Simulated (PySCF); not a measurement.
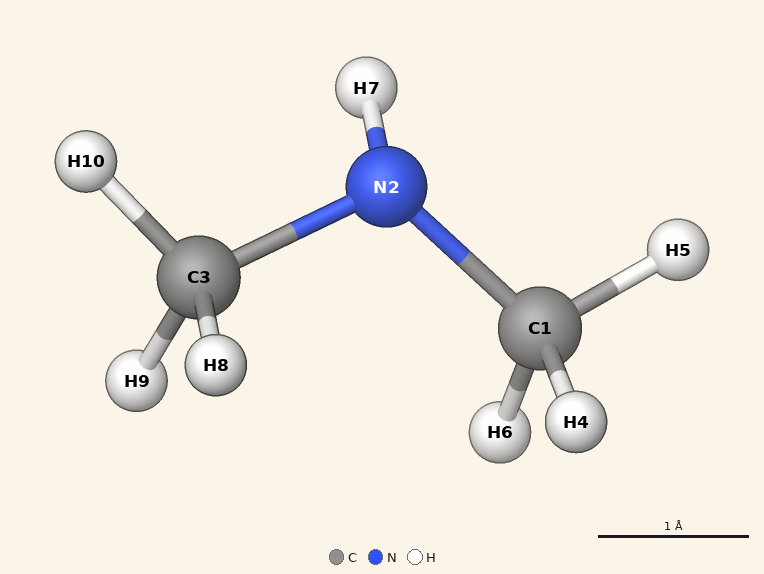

The computed structure is the end point of a PBE0-D3(BJ)/def2-SVP optimisation. No frequency run is at hand to confirm it as a minimum.

### Describe the coordination of atom 1.

C1 has 4 neighbours (N2 at 1.44, H4 at 1.10, H5 at 1.10, H6 at 1.11 Å); the arrangement is tetrahedral.

### Describe the coordination of atom 2.

N2 has 3 neighbours (C1 at 1.44, C3 at 1.44, H7 at 1.02 Å); the arrangement is trigonal pyramidal.

The PBE0-D3(BJ)/def2-SVP geometry optimisation behind this (10 atoms in its input) took 6 s of wall time on one thread of Arm Neoverse V1, with a peak memory of 0.33 GiB. The host was shared with other jobs.
